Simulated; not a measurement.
Pu⁸¹⁺ (Z = 94, 13 electrons); electrons: [Ne] 3s2 3p1 (high spin). Theory: scalar-relativistic Kohn-Sham, PBEsol, spin-polarised, spherical densities, finite nucleus (computed with the in-house radial solver).

```
Z 94
configuration [Ne] 3s2 3p1
relativity scalar-relativistic
functional pbe_sol,pbe_sol
spin polarised
nucleus finite rms 5.8948 fm
c 137.035999084
```

Wanted: the number of electrons inside radius r (solid) and the radial density 4πr²ρ (dashed).

The count levels off at 13 electrons. Half of them lie within 0.0504 bohr, 90 % within 0.142 bohr and 99 % within 0.222 bohr. The radial density has a minimum at 0.0182 bohr, where the count stands at 1.9; this parts the shells that the density resolves.

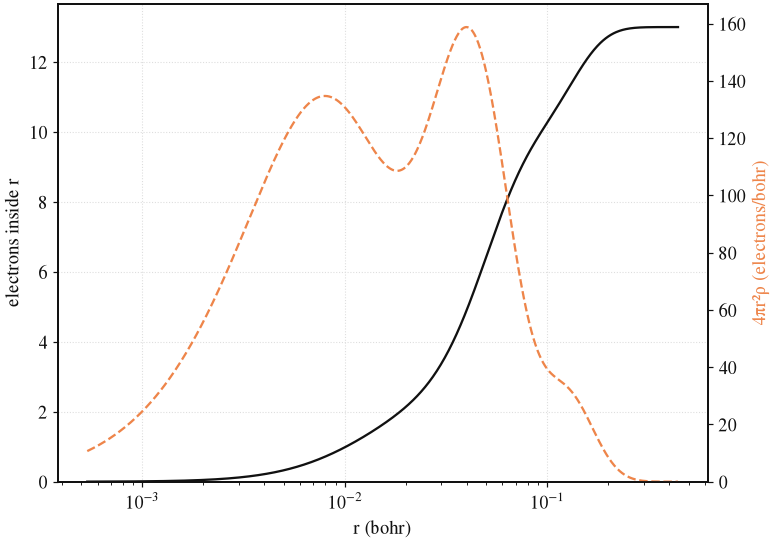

Timing: the run behind this took 0.14 s of wall time on one thread (processor not recorded).
